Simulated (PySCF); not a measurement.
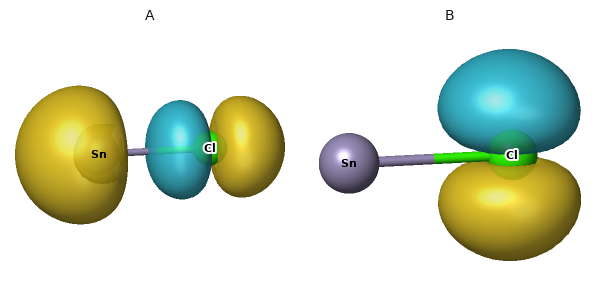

*SnCl (charge −1, triplet). Two frontier β-spin orbitals, each drawn at the value that holds 80 % of its norm (yellow and cyan are the two phases), in no order; of a degenerate pair one member is drawn.*

Core potentials replace the inner electrons of Sn.

These are results of PBE0/aug-cc-pVDZ(-PP), non-relativistic Hamiltonian with scalar-relativistic core potentials where named, at a bond length of 2.578 Å (PySCF), not measurements.

> Name the orbitals and rank them from lowest to highest energy.

Orbital B: π, occupied in this spin, −3.49 eV; mainly on Cl (100 %).
Orbital A: σ, occupied in this spin, −3.21 eV; shared between the atoms (Sn 50 %, Cl 50 %).
